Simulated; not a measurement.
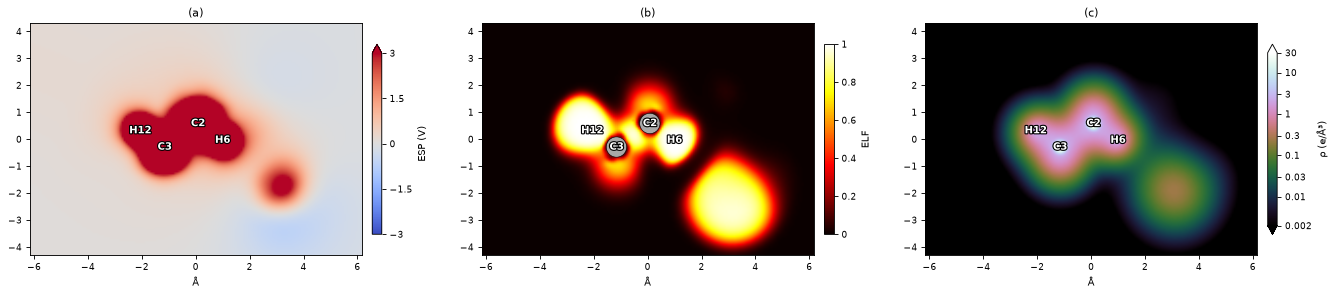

AlAsH4···C2H6. (a) electrostatic potential; (b) electron localisation function; (c) electron density on the plane of atoms C3, C2 and H6. Grey discs cover the atomic cores in the ELF map.

The product side of a reaction path; geometry: PBE0-D4/def2-TZVP.

Theory: RKS PBE0-D4/def2-TZVPP.

```xyz
14

Al   -1.1357    1.0233   -0.6601
C     1.1071    0.1777    0.8305
C     0.9295   -1.1280    1.5804
H    -0.6091    2.5201   -0.6440
H    -1.9982    0.4454    0.5411
H     0.8918    0.0381   -0.2428
As   -0.8878   -0.3201   -2.6872
H     2.1341    0.5480    0.8600
H     0.4812    0.9715    1.2526
H     1.5550   -1.9155    1.1560
H    -0.1080   -1.4664    1.5434
H     1.2033   -1.0130    2.6310
H    -2.3418   -0.7631   -2.6015
H    -1.2214    0.8820   -3.5595
```

Interpret the plot.

Answer.
- Atoms in the plane: C and H.
- C–C (1.52 Å): ρ is about 1.7 e/Å³ halfway; the ELF peaks at about 0.95 between the atoms (localised, covalent bonding).
- C–H (1.10 Å): ρ at the midpoint is about 1.9 e/Å³; the ELF climbs to about 1 towards the hydrogen, as it does in any bond to H; a covalent bond by its length.
- Outside the dense part of the complex the potential is most negative (−0.6 V) near As7, which lies off the plane.

Timing: the PBE0-D4/def2-TZVPP run behind this (14 atoms in its input) took 2.4 s of wall time on 8 threads of Arm Neoverse V1. Launch command: `dft run in.yaml --threads 8 --pin off --events-out ev --progress --plain --max-ram 19148MiB`. The host was shared, and the program was a development build.
